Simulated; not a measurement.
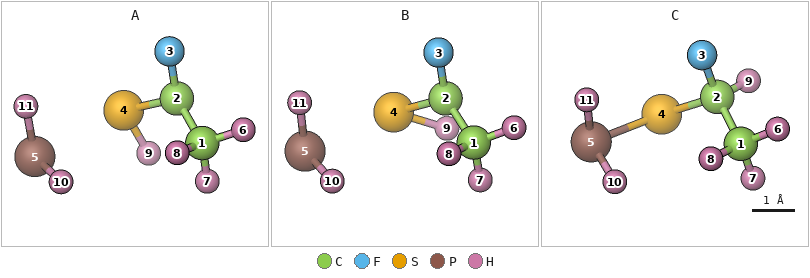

3 geometries from a converged minimum-energy path of C2H6FPS, shuffled. A ball-and-stick model, seen at a tilt.

Method: RKS PBE0/def2-SVP. Set-up: 7 movable images; climbing image; force threshold 0.03 eV/Å; iteration limit 60; starting path through a guess of the saddle point.

### Which of them lies highest in energy?

B. In order along the path, whose images run from 0 to 8: C (image 1, +0.8 kcal/mol), B (image 5, +85.4 kcal/mol), A (image 7, +67.5 kcal/mol). A hydrogen atom shifts from one atom to another. Breaking: C2–H9 (1.10 → 1.74 at the top → 2.29 Å). Forming: S4–H9 (2.34 → 1.42 at the top → 1.35 Å).

Run times: of two timed runs behind this, the shorter took 47 s of wall time and the longer 1.9 min, on 2 threads of AMD EPYC 9R45 (Zen 5). The hosts were shared with other jobs. The program was a development build.
